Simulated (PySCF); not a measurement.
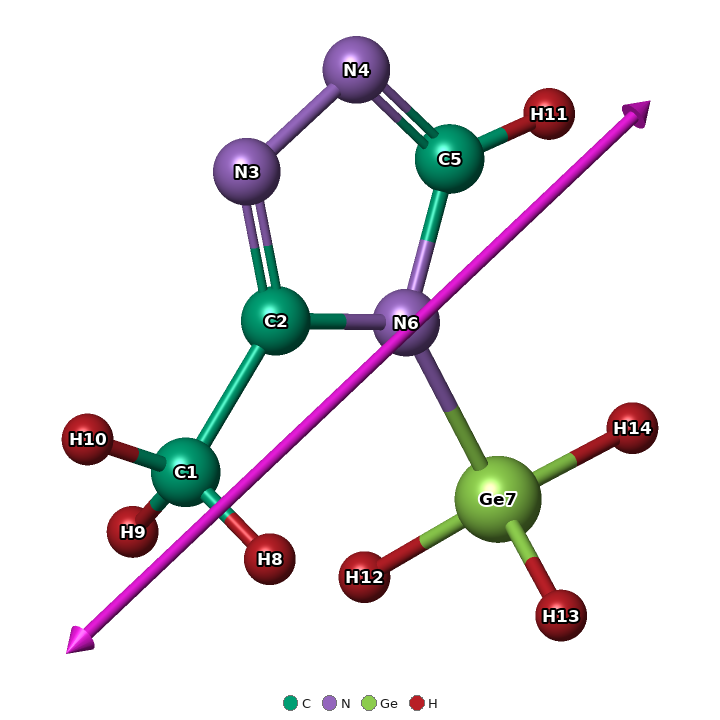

The double arrow shows the direction of the transition dipole to excited singlet state 5 (its length means nothing). The computed structure is the end point of a GFN2-xTB optimisation. No frequency run is at hand to confirm it as a minimum. Method: TDDFT CAM-B3LYP/def2-SVPD, vertical, gas phase, core orbitals frozen in the response (PySCF 2.14.0).

How is the transition polarised?

Answer. Nearly parallel to the N3–N4 bond.

Give its energy, strength and character.

Answer. 6.94 eV (179 nm), oscillator strength 0.15, mainly HOMO−1 → LUMO+2 (weight 0.75); transition dipole 2.35 D.

The geometry is semi-empirical. Around Ge such bond lengths and angles can be off by a tenth of an ångström or more and by several degrees, and values that hang on the shape move with them.

Time and hardware: the TDDFT CAM-B3LYP/def2-SVPD run behind this (14 atoms in its input) took 49 s of wall time on one thread of Arm Neoverse V2, with a peak memory of 1 GiB. The host was shared with other jobs, which can slow a run.
